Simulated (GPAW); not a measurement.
# A GW run on SnS (honeycomb monolayer) in GPAW, with inputs changed

Aim: change inputs of a GW run on SnS (honeycomb monolayer) and see what moves.

Program: GPAW 26.7.0. Level of theory: LDA and many-body steps on it, plane waves. Results are calculated unless marked as measured.

## 1. The structure

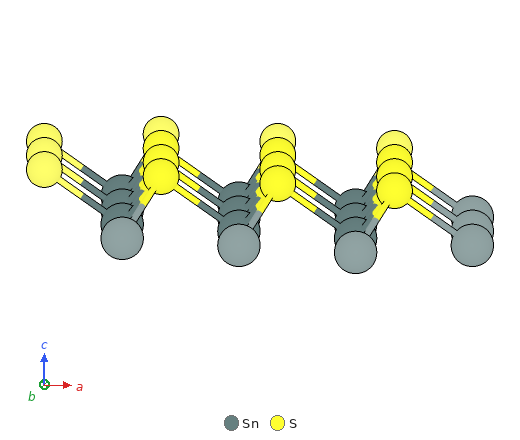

The starting structure, seen nearly edge on (tin teal, sulfur yellow). 3×3×1 cells are drawn. Some periodic images of atoms are drawn too.

The cell holds 2 atoms: 1 Sn and 1 S. Cell: a = 3.616 Å, b = 3.616 Å, c = 11.400 Å, α = 90.0°, β = 90.0°, γ = 120.0°. Vacuum lies along c.

Coordinates:

```xyz
2
Lattice="3.6156 0.0000 0.0000 -1.8078 3.1312 0.0000 0.0000 0.0000 11.4000" Properties=species:S:1:pos:R:3
Sn    0.0000    2.0874    4.9623
S     1.8078    1.0437    6.4379
```

The structure was relaxed with LDA. The runs that relaxed it are not among those shown.

## 2. Base

This step: GPAW 26.7.0; G0W0 on LDA, plane waves, PAW.

G0W0 replaces the xc potential by the self-energy, built once from these orbitals. Only a window of levels is corrected, while the sums run over the empty bands that the input names.

run.py

```python
import json
import numpy as np
from gpaw.mpi import world
from gpaw.response.g0w0 import G0W0

gw = G0W0('full.gpw',
    filename='gw',
    kpts=[0, 4, 5, 9],
    bands=(8, 12),
    ecut=24,
    nbands=34,
    truncation='2D',
    integrate_gamma='sphere',
    q0_correction=True,
    frequencies={'type': 'nonlinear', 'domega0': 0.15, 'omega2': 15.0},
    eta=0.1,
    nblocksmax=True)
gw.calculate()
res = {mode: {k: v for k, v in r.items() if k != 'sigma_eskwn'}
       for mode, r in gw.all_results.items()}

if world.rank == 0:
    with open('result.json', 'w') as f:
        json.dump(res, f, default=lambda x: x.tolist())
```

The run is started by

```bash
$ mpirun -n 4 gpaw python run.py
```

Numbers of over 12 decimals in the logs are rounded to 6 here.

What it wrote:

```text
Using integrator: PointIntegrator
NonLinearFrequencyDescriptor(from 0.000 to 40.868 eV, 129 points)
Nonperiodic BCs:  [False False  True]
Using integrator: PointIntegrator
NonLinearFrequencyDescriptor(from 0.000 to 40.868 eV, 129 points)
Nonperiodic BCs:  [False False  True]
Applying analytical 2D correction to W:
    Evaluating Gamma point contribution to W on a 13x13x1 grid
  ___  _ _ _
 |   || | | |
 | | || | | |
 |__ ||_____|
 |___|

BZ k-points: Symmetries present (total): 6

  [... matrices ...]
81 k-points: 9 x 9 x 1 Monkhorst-Pack grid
12 k-points in the irreducible part of the Brillouin zone
       k-points in crystal coordinates                weights
   0:     0.00000000    0.00000000    0.00000000          1/81
   1:     0.11111111    0.00000000    0.00000000          6/81
   2:     0.22222222   -0.11111111    0.00000000          6/81
   3:     0.22222222    0.00000000    0.00000000          6/81
   4:     0.33333333   -0.11111111    0.00000000         12/81
   5:     0.33333333    0.00000000    0.00000000          6/81
   6:     0.33333333    0.33333333    0.00000000          2/81
   7:     0.44444444   -0.22222222    0.00000000          6/81
   8:     0.44444444   -0.11111111    0.00000000         12/81
   9:     0.44444444    0.00000000    0.00000000          6/81
          ...
  11:     0.44444444    0.44444444    0.00000000          6/81

Distributing spins, k-points and bands (1 x 4 x 4) over 1 process
Number of blocks: 4

Quasi particle states:
k-points (IBZ indices): [0, 4, 5, 9]
Band range: (8, 12)
  [... matrices ...]
Computational parameters:
Plane wave cut-off: 24 eV
Number of bands: 34
Coulomb cutoff: 2D
Broadening: 0.1 eV

fxc modes: GW
Kernel: RPA
Using full-frequency real axis integration
Summing all q:

Calculating screened Coulomb potential
2D Coulomb truncation
NonLinearFrequencyDescriptor(from 0.000 to 40.868 eV, 129 points)
Removing empty qpoint cache files...

Calculating chi0 body with:
    Ground state adapter containing:
    Number of spins: 1
    Number of kpoints: 81
    Number of irreducible kpoints: 12
    Number of completely occupied states: 10
    Number of partially occupied states: 10
    Occupied states memory: 2.7685546875 M / cpu

    Linear response parametrization:
    q_c: [0.0, 0.0, 0.0]
    Number of frequency points: 129
    Planewave cutoff: 24.0
    Number of bands: 34
    Number of planewaves: 39
    Broadening (eta): 0.1
    comm.size: 4
    kncomm.size: 1
    blockcomm.size: 4

    Memory estimate of potentially large arrays:
        chi0_wGG: 0.748478 M / cpu
Integrating chi0 body.

Symmetries of q_c:
    Direct symmetries (Uq -> q): 6
    Indirect symmetries (TUq -> q): 6
In total 12 allowed symmetries.

  [... matrices ...]
12 groups of equivalent kpoints. 85.185185% reduction.

Integral kind: spectral function
Integrating chi0 head and wings.

Symmetries of q_c:
    Direct symmetries (Uq -> q): 6
    Indirect symmetries (TUq -> q): 6
In total 12 allowed symmetries.

  [... matrices ...]
12 groups of equivalent kpoints. 85.185185% reduction.

Integral kind: spectral function wings

Calculating chi0 body with:
    Ground state adapter containing:
    Number of spins: 1
    Number of kpoints: 81
    Number of irreducible kpoints: 12
    Number of completely occupied states: 10
    Number of partially occupied states: 10
    Occupied states memory: 2.7685546875 M / cpu

[... the further q-points ...]

Results:
f:      Occupation numbers
eps:     KS-eigenvalues [eV]
vxc:     KS vxc [eV]
exx:     Exact exchange [eV]
sigma:   Self-energies [eV]
dsigma:  Self-energy derivatives
Z:       Renormalization factors
qp:      QP-energies [eV]

k-point 0 (0): (0.000, 0.000, 0.000)                GW
band       f     eps     vxc     exx   sigma  dsigma       Z      qp
                                                                   GW
   8   1.000  -2.510 -16.062 -18.299   2.370  -0.341   0.746  -2.411
   9   1.000  -2.510 -16.062 -18.299   2.370  -0.341   0.746  -2.411
  10   0.000   0.856 -12.325  -7.968  -2.289  -0.263   0.792   2.492
  11   0.000   3.552  -3.268  -1.410  -1.462  -0.174   0.852   3.889

k-point 1 (4): (0.333, -0.111, 0.000)                GW
band       f     eps     vxc     exx   sigma  dsigma       Z      qp
                                                                   GW
   8   1.000  -3.738 -14.867 -17.439   2.545  -0.379   0.725  -3.758
   9   1.000  -2.242 -13.563 -15.543   1.884  -0.343   0.744  -2.313
[...]
k-point 2 (5): (0.333, 0.000, 0.000)                GW
band       f     eps     vxc     exx   sigma  dsigma       Z      qp
                                                                   GW
[...]
k-point 3 (9): (0.444, 0.000, 0.000)                GW
band       f     eps     vxc     exx   sigma  dsigma       Z      qp
                                                                   GW
[...]
9   1.000  -2.724 -13.561 -15.403   1.833  -0.357   0.737  -2.730
  10   0.000   0.080 -12.253  -8.500  -1.912  -0.294   0.773   1.502
  11   0.000   2.100 -11.504  -7.012  -2.416  -0.306   0.766   3.689
```

Run time: 40 s. Hardware: 4 MPI ranks of Arm Neoverse V1, shared host; peak memory 1.8 GiB; 2.7 min of CPU time.

Numbers from this step:

* G0W0 gap on the mesh: 3.815 eV
* least direct G0W0 gap on the computed points: 4.172 eV
* Z at the valence top: 0.7444
* Z at the conduction bottom: 0.7726
* starting gap on the mesh: 2.322 eV
* k of the valence top: 0.3333, -0.1111, 0
* k of the conduction bottom: 0.4444, 0, 0

The gap on the mesh goes from 2.32 eV to 3.82 eV, a correction of +1.49 eV.

## 3. Point outside the list

run.py: that of step 2 with these lines changed.

```diff
@@ -7,6 +7,6 @@
     filename='gw',
-    kpts=[0, 4, 5, 9],
+    kpts=[17],
     bands=(8, 12),
-    ecut=24,
-    nbands=34,
+    ecut=32,
+    nbands=53,
     truncation='2D',
```

The run is started by

```bash
$ mpirun -n 4 gpaw python run.py
```

What it wrote:

```text
Using integrator: PointIntegrator
NonLinearFrequencyDescriptor(from 0.000 to 50.846 eV, 142 points)
Nonperiodic BCs:  [False False  True]
Using integrator: PointIntegrator
NonLinearFrequencyDescriptor(from 0.000 to 50.846 eV, 142 points)
Nonperiodic BCs:  [False False  True]
Applying analytical 2D correction to W:
    Evaluating Gamma point contribution to W on a 13x13x1 grid
  ___  _ _ _
 |   || | | |
 | | || | | |
 |__ ||_____|
 |___|

--- the script ended with ---
IndexError: index 17 is out of bounds for axis 0 with size 12
```

Wall time 13 s (4 MPI ranks); peak memory 0.7 GiB.

The run stopped with an error after 13 s.

The program's words: IndexError: index 17 is out of bounds for axis 0 with size 12

The fault put into this input: point outside the list.

## 4. Side by side

Times are wall times on 4 MPI ranks of Arm Neoverse V1, shared host, good to a factor of about two.

```csv
run,mesh,bands,screening cutoff (eV),DFT gap (eV),gap on the mesh (eV),direct (eV),time
base,9×9×1,34,24,2.322,3.815,4.172,40 s
```

## 5. Summary of results

```yaml
base: 3.815 eV
known_limits: not at the basis limit; no spin-orbit coupling
```

Bands and cutoff are finite, so the gap is not at the basis limit. The miss can reach some tenths of an eV and take either sign; the mesh is an error of its own. These stock PAW sets were not made for GW. Mesh or cutoff lie under what a gap needs, so these runs test behaviour and cost; their gaps are not to be quoted. The many-body steps are scalar-relativistic: spin-orbit coupling is not in them.

[Paths, hosts, dates, memory and timing lines, banners, echoed tables and standing remarks are left out of the program output.]

[Logs are printed without paths, hosts, clocks, repeated set-up lines and the standing remarks that a program may print on its own settings, such as how far it seeks lower states.]

[Runs of the session that timed out or met a known fault of the program may be left out.]

[Hosts, paths, dates, database ids (printed as entryN), source tags and the programs' standing remarks are cut or masked in the printed files.]
